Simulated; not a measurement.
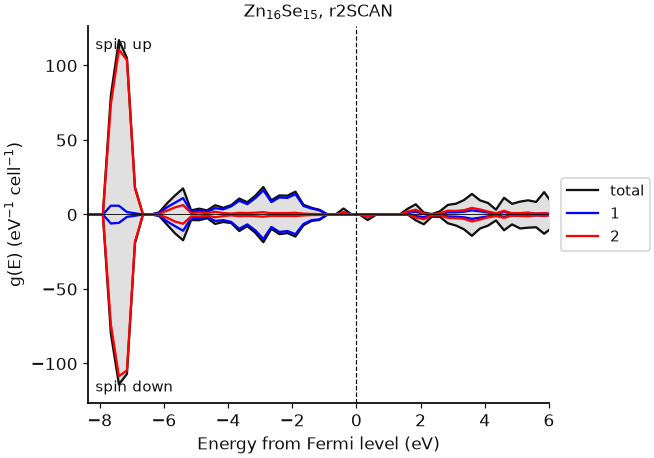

Density of states. Energies are counted from the Fermi level. The partial curves are projected on Löwdin-orthogonalised atomic shells; they sum to less than the total at higher energies, where shells without a projector contribute. Spin-down states are drawn negative.

Calculation on Zn16Se15 (defect cell), 31 atoms in the cell, cell charge +1 e; a = 9.75 Å, b = 9.75 Å, c = 9.75 Å, α = 109.47°, β = 109.47°, γ = 109.47°.

DFT with r2SCAN, PAW plane waves, spin-polarised, 3×3×3 k mesh, 500 eV cutoff.

The numbered curves are projections. Which is which? The candidates: Se, Zn.

1 is Se; 2 is Zn.

What do the unequal spin channels mean for the moment?

The two spin channels differ: the cell has a net moment of 1.0 μB, with spin up in the majority.

The atoms aren't at rest in this cell (largest force 0.4 eV/Å), so the relaxed material can differ. The cell carries a charge of +1 e on a uniform background.

Timing: the run behind this (31 atoms in its input) took 5.5 min on 4 threads (processor not recorded). The program was a development build.
